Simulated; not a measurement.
# Black phosphorene 3 layers from above and from the side

Black phosphorene 3 layers; a = 4.261 Å and b = 3.310 Å in the plane. The picture shows the structure after relaxing cell and atoms with PBE with D3(BJ) dispersion.

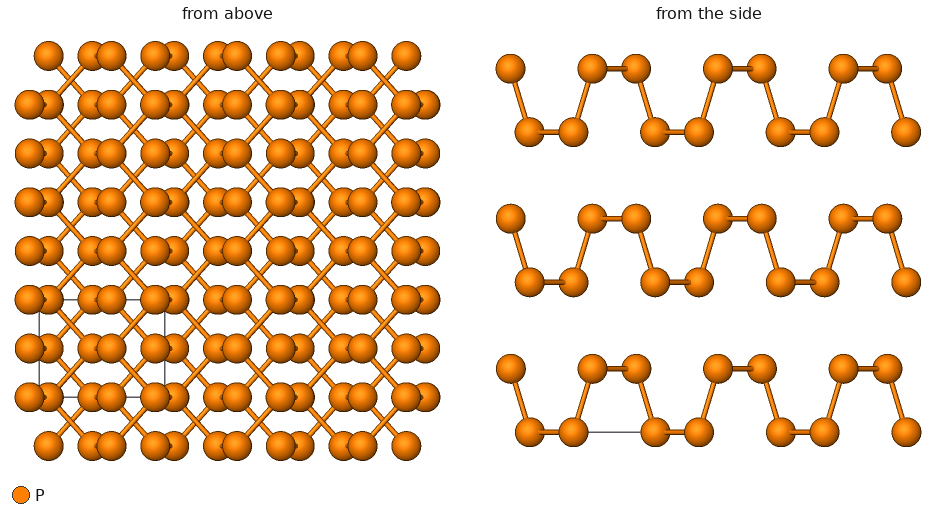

Three layers lie on one another. The gap between them, from the highest nuclei of one to the lowest of the next, measures 2.94 Å, and no bonds cross it. The closest atoms on its two sides are 3.43 Å apart. Around each P lie three P, 2.22–2.25 Å away.

Run time: 9.2 min on 4 threads of Intel Xeon at 2.50GHz (Skylake/Cascade Lake), shared host (cell relaxation, PBE-D3(BJ), P, 12 atoms, k-mesh 8×10×1, cutoff 420 eV).
